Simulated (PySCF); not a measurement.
**InC (quartet): density, localisation and related maps**

```xyz
2

In    0.0000    0.0000   -0.2089
C     0.0000    0.0000    2.0001
```

These are results of PySCF, PBE0/x2c-SVPall, spin-free X2C-1e, Gaussian nucleus, at a bond length of 2.209 Å, not measurements.

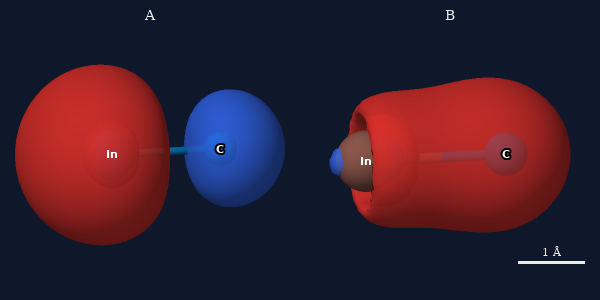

Figure 1. Two frontier β-spin orbitals, each drawn at the value that holds 80 % of its norm (red and blue are the two phases), in no order; of a degenerate pair one member is drawn.

> Name the orbitals and rank them from lowest to highest energy.

Orbital B: σ, occupied in this spin, −12.53 eV; mainly on C (65 %).
Orbital A: σ, occupied in this spin, −7.91 eV; mainly on In (75 %).

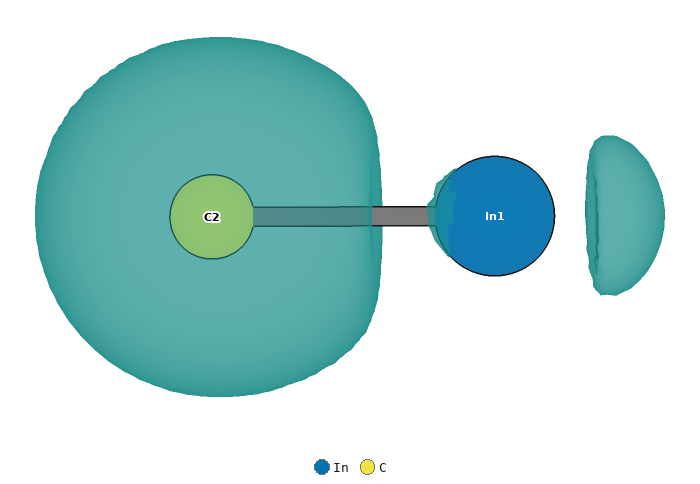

Figure 2. Isosurface of the spin density at +0.04 e/Å³ (teal), seen from one side.

> Which atoms carry the spin?

The unpaired spin (3 electrons) lies mostly on C2 (about 2.4) and In1 (about 0.6), in electrons by Hirshfeld's partition.

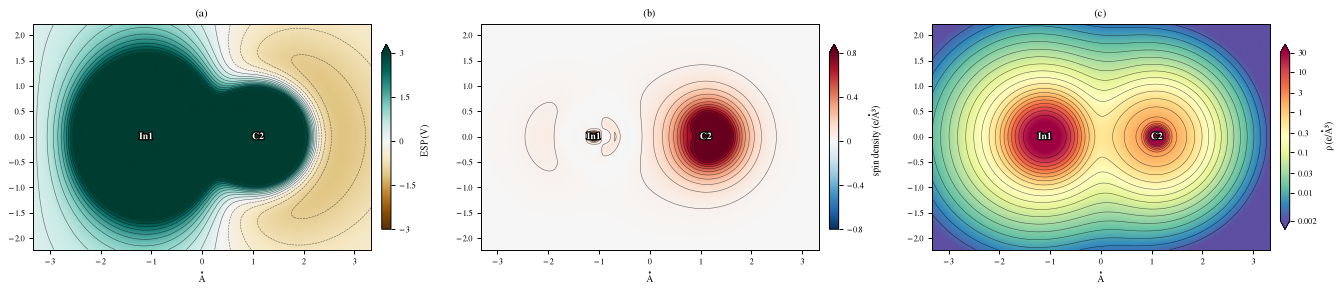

Figure 3. (a) electrostatic potential; (b) spin density (α minus β); (c) total electron density on a plane that holds the molecular axis.

> Describe what can be read from this map.

The plane passes through In and C nuclei. C–In (2.21 Å): the density is about 0.52 e/Å³ at the midpoint.

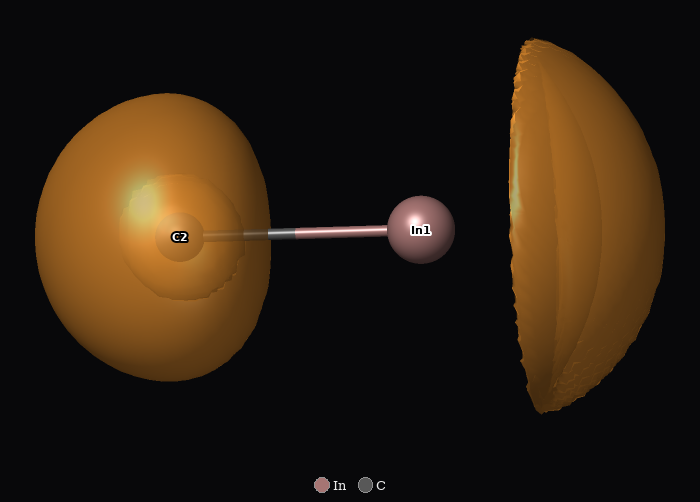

Figure 4. Isosurface of the electron localisation function at 0.75 (orange), seen from one side. Only the valence region is drawn (cores and ρ < 0.01 e/Å³ removed).

> Where are the electrons localised?

At this value the surface marks out one lobe on In, pointing away from the bonds (non-bonding electrons) and one region wrapped around C (its valence shell). Along the contacts the grid gives the following. C–In (2.21 Å): the ELF peaks at about 0.85 in the valence shell of C, 0.7 Å from its nucleus, and drops to about 0.15 between the two atoms.
